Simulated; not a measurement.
C₂F₃O (SMILES O=[C+]C(F)(F)F) (charge +1)

Input file:

```
crystal:
  periodic: [false, false, false]
  atoms:
    - symbol: C
      position_ang: [-0.470401, 0.354977, 0.626301]
    - symbol: C
      position_ang: [-0.787907, 0.054175, -0.989420]
    - symbol: F
      position_ang: [-2.068983, -0.093874, -1.045251]
    - symbol: F
      position_ang: [-0.124472, -1.020693, -1.255183]
    - symbol: F
      position_ang: [-0.354628, 1.102693, -1.605073]
    - symbol: O
      position_ang: [-0.259550, 0.554882, 1.699826]
basis:
  gaussian:
    orbitals: def2-TZVPD
total_charge: 1
output: {forces: true, orbitals: {seedname: orbitals}}
hamiltonian:
  xc: pbe0
```

Launched as:

```sh
dft run input.yaml --threads 1 --pin off --max-ram 2610MiB --events-out events.jsonl --progress --plain --runs-dir runs
```

Geometry: B3LYP-D3(BJ)/def2-SVP.

Computed with isolated molecule in a Gaussian basis; Kohn-Sham density functional theory, functional PBE0.

What will maps of the electron density and electron localisation function show?

C–O (1.11 Å): ρ is about 4.4 e/Å³ halfway; the ELF peaks at about 0.85 between the atoms (a short, multiple covalent bond).
C–F (1.29 Å): the density is about 2.8 e/Å³ at the midpoint; the ELF peaks at about 0.85 between the atoms (a shared but strongly polarised pair).
C–C (1.67 Å): ρ at the midpoint is about 1.2 e/Å³; the ELF peaks at about 1 between the atoms (a shared electron pair).

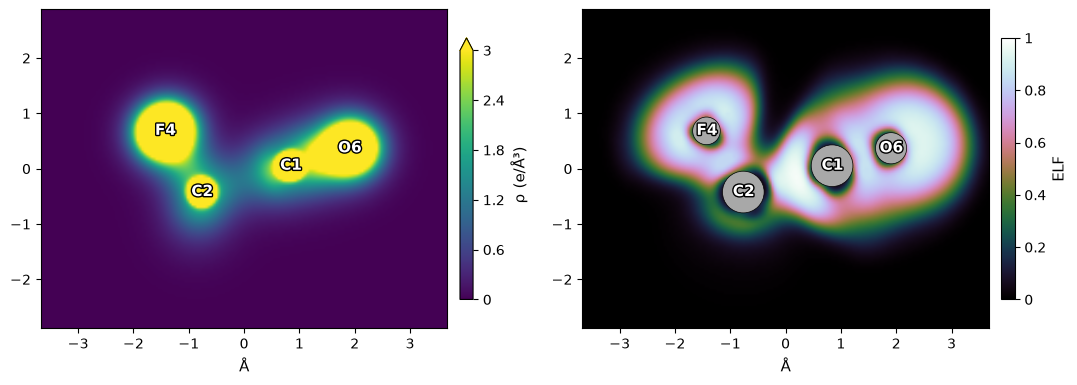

Computed electron density and electron localisation function on the plane of atoms C1, C2 and F4, in this order. Grey discs cover the atomic cores in the ELF map. 

Timing: the run behind this (6 atoms in its input) needed 26 s of wall time on one thread of Intel Xeon at 2.5 GHz (Skylake/Cascade Lake). The host was shared, and the program was a development build.
